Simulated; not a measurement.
# A breaking trace: 1,4-phenylene with amine ends, between Au (111) faces with adatoms, part 5 of 6

When does the contact break, and what does it conduct before?

DFT PBE, plane waves, PAW; relaxation of a junction, electrodes held but for their tips (the session's first sound run).

So far, conductance (G₀): step 3 (transmission, displacement -1.2 Å) 0.0440; step 5 (displacement -0.6 Å) 0.0427; step 7 (displacement 0 Å) 0.0154; step 9 (displacement 0.5 Å) 0.00330.

### 11. Transmission, displacement 1 Å

This step: DFT PBE, plane waves, PAW; transmission of a junction between electrodes.

The transmission is computed for this geometry in the same way.

input.yaml reads:

```yaml
crystal:
  lattice:
    - [8.8246926292, 0.0, 0.0]
    - [4.4123463146, 7.6424079975, 0.0]
    - [0.0, 0.0, 22.8561017437]
  atoms:
    - { symbol: Au, position: [0.833333333, 0.833333333, 0.0] }
    - { symbol: Au, position: [0.833333333, 0.166666667, 0.0] }
    - { symbol: Au, position: [0.833333333, 0.5, 0.0] }
    - { symbol: Au, position: [0.166666667, 0.833333333, 0.0] }
    - { symbol: Au, position: [0.166666667, 0.166666667, 0.0] }
    - { symbol: Au, position: [0.166666667, 0.5, 0.0] }
    - { symbol: Au, position: [0.5, 0.833333333, 0.0] }
    - { symbol: Au, position: [0.5, 0.166666667, 0.0] }
    - { symbol: Au, position: [0.5, 0.5, 0.0] }
    - { symbol: Au, position: [0.944444444, 0.944444444, 0.105082535] }
    - { symbol: Au, position: [0.944444444, 0.277777778, 0.105082535] }
    - { symbol: Au, position: [0.944444444, 0.611111111, 0.105082535] }
    - { symbol: Au, position: [0.277777778, 0.944444444, 0.105082535] }
    - { symbol: Au, position: [0.277777778, 0.277777778, 0.105082535] }
    - { symbol: Au, position: [0.277777778, 0.611111111, 0.105082535] }
    - { symbol: Au, position: [0.611111111, 0.944444444, 0.105082535] }
    - { symbol: Au, position: [0.611111111, 0.277777778, 0.105082535] }
    - { symbol: Au, position: [0.611111111, 0.611111111, 0.105082535] }
    - { symbol: Au, position: [0.055555556, 0.055555556, 0.210165071] }
    - { symbol: Au, position: [0.055555556, 0.388888889, 0.210165071] }
    - { symbol: Au, position: [0.055555556, 0.722222222, 0.210165071] }
    - { symbol: Au, position: [0.388888889, 0.055555556, 0.210165071] }
    - { symbol: Au, position: [0.388888889, 0.388888889, 0.210165071] }
    - { symbol: Au, position: [0.388888889, 0.722222222, 0.210165071] }
    - { symbol: Au, position: [0.722222222, 0.055555556, 0.210165071] }
    - { symbol: Au, position: [0.722222222, 0.388888889, 0.210165071] }
    - { symbol: Au, position: [0.722222222, 0.722222222, 0.210165071] }
    - { symbol: Au, position: [0.4928119491, 0.5143601809, 0.3050251778] }
    - { symbol: "N", position: [0.5568733778, 0.3858718304, 0.3939356601] }
    - { symbol: C, position: [0.5052241487, 0.4891360144, 0.4468116502] }
    - { symbol: C, position: [0.6159979066, 0.5407223702, 0.4724675231] }
    - { symbol: C, position: [0.5659687293, 0.6412362758, 0.5232073351] }
    - { symbol: C, position: [0.403041546, 0.6934334307, 0.5497026423] }
    - { symbol: C, position: [0.2919112833, 0.6420812212, 0.5230048662] }
    - { symbol: C, position: [0.3424230109, 0.5415777768, 0.4722634104] }
    - { symbol: "N", position: [0.3510941926, 0.7973160124, 0.5993801184] }
    - { symbol: H, position: [0.689674488, 0.3065045642, 0.3921237407] }
    - { symbol: H, position: [0.5032687649, 0.3066598525, 0.3920759698] }
    - { symbol: H, position: [0.7430024867, 0.501821149, 0.452765959] }
    - { symbol: H, position: [0.6546368798, 0.6790787473, 0.543033745] }
    - { symbol: H, position: [0.1650389446, 0.6806102758, 0.5426678063] }
    - { symbol: H, position: [0.2539894078, 0.5033769093, 0.4523935411] }
    - { symbol: H, position: [0.4442123856, 0.8032289571, 0.6237156616] }
    - { symbol: H, position: [0.2516245521, 0.8037341196, 0.6235886493] }
    - { symbol: Au, position: [0.5010002472, 0.4979696674, 0.6958016855] }
    - { symbol: Au, position: [0.277777778, 0.277777778, 0.789834929] }
    - { symbol: Au, position: [0.277777778, 0.611111111, 0.789834929] }
    - { symbol: Au, position: [0.277777778, 0.944444444, 0.789834929] }
    - { symbol: Au, position: [0.611111111, 0.277777778, 0.789834929] }
    - { symbol: Au, position: [0.611111111, 0.611111111, 0.789834929] }
    - { symbol: Au, position: [0.611111111, 0.944444444, 0.789834929] }
    - { symbol: Au, position: [0.944444444, 0.277777778, 0.789834929] }
    - { symbol: Au, position: [0.944444444, 0.611111111, 0.789834929] }
    - { symbol: Au, position: [0.944444444, 0.944444444, 0.789834929] }
    - { symbol: Au, position: [0.388888889, 0.388888889, 0.894917465] }
    - { symbol: Au, position: [0.388888889, 0.722222222, 0.894917465] }
    - { symbol: Au, position: [0.388888889, 0.055555556, 0.894917465] }
    - { symbol: Au, position: [0.722222222, 0.388888889, 0.894917465] }
    - { symbol: Au, position: [0.722222222, 0.722222222, 0.894917465] }
    - { symbol: Au, position: [0.722222222, 0.055555556, 0.894917465] }
    - { symbol: Au, position: [0.055555556, 0.388888889, 0.894917465] }
    - { symbol: Au, position: [0.055555556, 0.722222222, 0.894917465] }
    - { symbol: Au, position: [0.055555556, 0.055555556, 0.894917465] }
kpoints:
  mp_grid: { grid: [4, 4, 1] }
scf:
  occupations: { method: fermi_dirac, width: 0.1 }
hamiltonian:
  xc: pbe
output:
  transmission:
    leads: [[54, 8]]
    e_range: [-0.42, 0.42]
    de: 0.035
    kmesh: [4, 4]
  write_potential: true
  write_density: true
  volumetric_format: npy
```

Started as:

```bash
$ dft run input.yaml --threads 16 --pin off --max-ram 61440MiB --backend cuda --events-out ev --progress --plain --runs-dir out --max-vram 78GiB
```

Numbers of over 12 decimals in the logs are rounded to 6 here.

The log of the run:

```text
[...]
Crystal: 63 atoms, lattice volume = 1541.459 Å³
Basis set: ecut = 420 eV, 30071 PW (Γ)
Bands: 561, of which v1, the nominal top of the filled ones, is band 468 counted from 1 (467 counted from 0)
Symmetry: 1 space group operations
[...]
k-points: 10 of 16 (time reversal used)
[...]
transmission: 270 of 300 steps passed
[...]
SCF converged after 9 iterations
[...]
--- Transmission ---
  basis      : 595 plane waves across, 30 finite elements along
  points     : 10, standing for a mesh of 4 x 4
  on the GPU : 10 of these points
[...]
filled         : 44.9 meV under the level at which it is neutral
    channels       : 7.687500e0 a spin
[...]
junction   : crystal 0 to crystal 0, 0.50 to 20.96 Å
    transmission   : 1.164864e-2 a spin
[...]
resistance     : 7.3719e-1 Ω µm² beyond half of each lead's own
```

Wall time 2.4 min (1 × NVIDIA GB200 with 16 threads of Arm Neoverse V2, shared host); peak memory 9.8 GiB; 19 min of CPU time.

Table of transmission, one spin by energy, zero at the Fermi level:

| energy (eV) | transmission, one spin |
| --- | --- |
| -0.420 | 0.0411 |
| -0.385 | 0.0357 |
| -0.315 | 0.0267 |
| -0.280 | 0.0255 |
| -0.210 | 0.0191 |
| -0.175 | 0.0204 |
| -0.140 | 0.0160 |
| -0.070 | 0.0139 |
| -0.035 | 0.0126 |
| 0.000 | 0.0117 |
| 0.035 | 0.0109 |
| 0.070 | 0.0102 |
| 0.140 | 0.00916 |
| 0.175 | 0.00880 |
| 0.210 | 0.00853 |
| 0.280 | 0.00717 |
| 0.315 | 0.00507 |
| 0.385 | 0.00365 |
| 0.420 | 0.00338 |

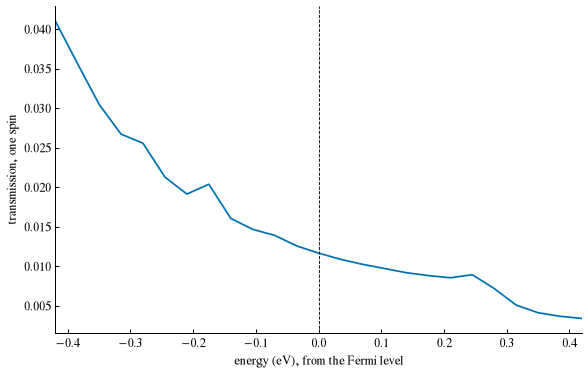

Transmission, one spin, plotted against energy.

The conductance is 0.0118 G₀. The conductance is 3.6 times that of the last run that gave one. The lead's Hamiltonian steps by 45.8 meV, which the program calls too much for a lead. The largest term of the program's error estimate is 48 %, from the k-mesh.

### 12. Relaxing the junction, displacement 1.6 Å

This step: DFT PBE, plane waves, PAW; relaxation of a junction, electrodes held but for their tips.

The electrodes are moved to a displacement of 1.6 Å, starting from the last relaxed geometry, with the added length put in thirds behind each tip atom and into one gap between the tips; the free atoms then relax.

The cell differs from the one that the last finished run ended in (c 22.856 → 23.456 Å).

input.yaml reads:

```yaml
crystal:
  lattice:
    - [8.8246926292, 0.0, 0.0]
    - [4.4123463146, 7.6424079975, 0.0]
    - [0.0, 0.0, 23.4561017437]
  atoms:
    - { symbol: Au, position: [0.833333333, 0.833333333, 0.0] }
    - { symbol: Au, position: [0.833333333, 0.166666667, 0.0] }
    - { symbol: Au, position: [0.833333333, 0.5, 0.0] }
    - { symbol: Au, position: [0.166666667, 0.833333333, 0.0] }
    - { symbol: Au, position: [0.166666667, 0.166666667, 0.0] }
    - { symbol: Au, position: [0.166666667, 0.5, 0.0] }
    - { symbol: Au, position: [0.5, 0.833333333, 0.0] }
    - { symbol: Au, position: [0.5, 0.166666667, 0.0] }
    - { symbol: Au, position: [0.5, 0.5, 0.0] }
    - { symbol: Au, position: [0.944444444, 0.944444444, 0.102394555] }
    - { symbol: Au, position: [0.944444444, 0.277777778, 0.102394555] }
    - { symbol: Au, position: [0.944444444, 0.611111111, 0.102394555] }
    - { symbol: Au, position: [0.277777778, 0.944444444, 0.102394555] }
    - { symbol: Au, position: [0.277777778, 0.277777778, 0.102394555] }
    - { symbol: Au, position: [0.277777778, 0.611111111, 0.102394555] }
    - { symbol: Au, position: [0.611111111, 0.944444444, 0.102394555] }
    - { symbol: Au, position: [0.611111111, 0.277777778, 0.102394555] }
    - { symbol: Au, position: [0.611111111, 0.611111111, 0.102394555] }
    - { symbol: Au, position: [0.055555556, 0.055555556, 0.204789112] }
    - { symbol: Au, position: [0.055555556, 0.388888889, 0.204789112] }
    - { symbol: Au, position: [0.055555556, 0.722222222, 0.204789112] }
    - { symbol: Au, position: [0.388888889, 0.055555556, 0.204789112] }
    - { symbol: Au, position: [0.388888889, 0.388888889, 0.204789112] }
    - { symbol: Au, position: [0.388888889, 0.722222222, 0.204789112] }
    - { symbol: Au, position: [0.722222222, 0.055555556, 0.204789112] }
    - { symbol: Au, position: [0.722222222, 0.388888889, 0.204789112] }
    - { symbol: Au, position: [0.722222222, 0.722222222, 0.204789112] }
    - { symbol: Au, position: [0.492811949, 0.514360181, 0.305749292] }
    - { symbol: "N", position: [0.556873378, 0.38587183, 0.392385471] }
    - { symbol: C, position: [0.505224149, 0.489136014, 0.443908909] }
    - { symbol: C, position: [0.615997907, 0.54072237, 0.468908513] }
    - { symbol: C, position: [0.565968729, 0.641236276, 0.518350415] }
    - { symbol: C, position: [0.403041546, 0.693433431, 0.544167981] }
    - { symbol: C, position: [0.291911283, 0.642081221, 0.518153126] }
    - { symbol: C, position: [0.342423011, 0.541577777, 0.468709621] }
    - { symbol: "N", position: [0.351094193, 0.797316012, 0.592574722] }
    - { symbol: H, position: [0.689674488, 0.306504564, 0.3906199] }
    - { symbol: H, position: [0.503268765, 0.306659852, 0.390573351] }
    - { symbol: H, position: [0.743002487, 0.501821149, 0.449710908] }
    - { symbol: H, position: [0.65463688, 0.679078747, 0.537669672] }
    - { symbol: H, position: [0.165038945, 0.680610276, 0.537313094] }
    - { symbol: H, position: [0.253989408, 0.503376909, 0.449348017] }
    - { symbol: H, position: [0.444212386, 0.803228957, 0.624814335] }
    - { symbol: H, position: [0.251624552, 0.80373412, 0.624690572] }
    - { symbol: Au, position: [0.501000247, 0.497969667, 0.695056421] }
    - { symbol: Au, position: [0.277777778, 0.277777778, 0.795210888] }
    - { symbol: Au, position: [0.277777778, 0.611111111, 0.795210888] }
    - { symbol: Au, position: [0.277777778, 0.944444444, 0.795210888] }
    - { symbol: Au, position: [0.611111111, 0.277777778, 0.795210888] }
    - { symbol: Au, position: [0.611111111, 0.611111111, 0.795210888] }
    - { symbol: Au, position: [0.611111111, 0.944444444, 0.795210888] }
    - { symbol: Au, position: [0.944444444, 0.277777778, 0.795210888] }
    - { symbol: Au, position: [0.944444444, 0.611111111, 0.795210888] }
    - { symbol: Au, position: [0.944444444, 0.944444444, 0.795210888] }
    - { symbol: Au, position: [0.388888889, 0.388888889, 0.897605445] }
    - { symbol: Au, position: [0.388888889, 0.722222222, 0.897605445] }
    - { symbol: Au, position: [0.388888889, 0.055555556, 0.897605445] }
    - { symbol: Au, position: [0.722222222, 0.388888889, 0.897605445] }
    - { symbol: Au, position: [0.722222222, 0.722222222, 0.897605445] }
    - { symbol: Au, position: [0.722222222, 0.055555556, 0.897605445] }
    - { symbol: Au, position: [0.055555556, 0.388888889, 0.897605445] }
    - { symbol: Au, position: [0.055555556, 0.722222222, 0.897605445] }
    - { symbol: Au, position: [0.055555556, 0.055555556, 0.897605445] }
kpoints:
  mp_grid: { grid: [2, 2, 1] }
scf:
  occupations: { method: fermi_dirac, width: 0.1 }
hamiltonian:
  xc: pbe
relax:
  constraints:
    - { sites: [0, 1, 2, 3, 4, 5, 6, 7, 8, 9, 10, 11, 12, 13, 14, 15, 16, 17, 18, 19, 20, 21, 22, 23, 24, 25, 26, 45, 46, 47, 48, 49, 50, 51, 52, 53, 54, 55, 56, 57, 58, 59, 60, 61, 62] }
  f_tol: 0.05
  max_steps: 45
```

The log of the run:

```text
[...]
Crystal: 63 atoms, lattice volume = 1581.924 Å³
Basis set: ecut = 420 eV, 30901 PW (Γ), exchange–correlation on 120×120×320 points (8 copies of the dense FFT grid, shifted against one another)
Bands: 561, of which v1, the nominal top of the filled ones, is band 468 counted from 1 (467 counted from 0)
Symmetry: 1 space group operations
[...]
k-points: 4
[...]
- { symbol: H, position: [0.675256, 0.638080, 0.533574] }
    - { symbol: H, position: [0.185683, 0.639730, 0.533313] }
    - { symbol: H, position: [0.265477, 0.480626, 0.441771] }
    - { symbol: H, position: [0.471924, 0.748581, 0.614508] }
    - { symbol: H, position: [0.279004, 0.749163, 0.614413] }
[...]
- { symbol: Au, position: [0.722222, 0.055555556, 0.897605445] }
    - { symbol: Au, position: [0.055556, 0.388889, 0.897605445] }
    - { symbol: Au, position: [0.055556, 0.722222, 0.897605445] }
    - { symbol: Au, position: [0.055556, 0.055555556, 0.897605445] }
[key lines of the parts left out:]
SCF converged after 8 iterations
```

Run time: 12 s. Hardware: 1 × NVIDIA GB200 with 16 threads; peak memory 1.6 GiB; 37 s of CPU time.

The largest force component on a free atom ends at 0.021 eV/Å, under the limit of 0.05. 

### 13. Comparing the runs

Times are for 1 × NVIDIA GB200 with 16 threads of Arm Neoverse V2, shared host. Results by setting:

| no. | displacement (Å) | energy at zero smearing less the lowest (eV) | time | memory (GiB) |
| --- | --- | --- | --- | --- |
| 1 | -1.2 | 0.02355 | 19 s | 1.6 |
| 2 | -0.6 | 0 | 7.2 s | 1.6 |
| 3 | 0 | 0.05170 | 7.2 s | 1.6 |
| 4 | 0.5 | 0.09174 | 7.4 s | 1.6 |
| 5 | 1 | 0.1168 | 14 s | 1.6 |
| 6 | 1.6 | 0.1351 | 12 s | 1.6 |

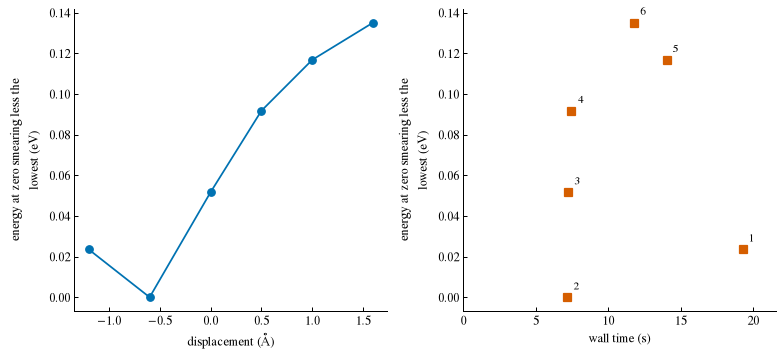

The series as plots; the last panel sets the first result against cost, with the runs numbered as in the table.

[end of part 5 of 6]

[Logs are printed without paths, hosts, clocks, repeated set-up lines and the standing remarks that a program may print on its own settings, such as how far it seeks lower states.]

[Hosts, paths, dates, database ids (printed as entryN), source tags and the programs' standing remarks are cut or masked in the printed files.]
